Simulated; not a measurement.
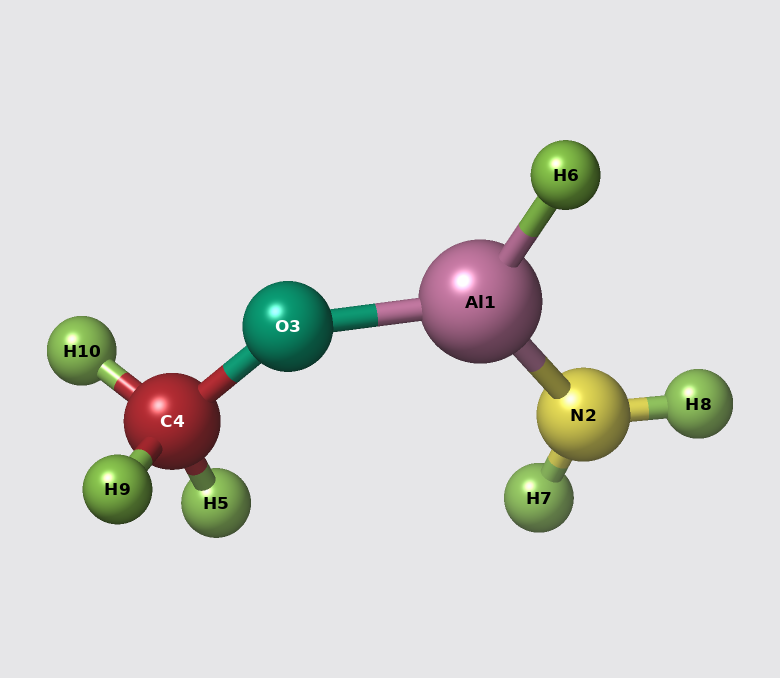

The geometry was computed by an optimisation with PBE0-D4/def2-TZVP.

Which atoms are bonded, and how long are the bonds?

| bond | length (Å) |
| --- | --- |
| Al1–N2 | 1.766 |
| Al1–O3 | 1.685 |
| Al1–H6 | 1.572 |
| N2–H7 | 1.007 |
| N2–H8 | 1.007 |
| O3–C4 | 1.393 |
| C4–H5 | 1.098 |
| C4–H9 | 1.096 |
| C4–H10 | 1.096 |

Timing: the PBE0-D4/def2-TZVP run behind this (10 atoms in its input) took 73 s of wall time on 4 threads of Arm Neoverse V1. The host was shared with other jobs. The program was a development build.
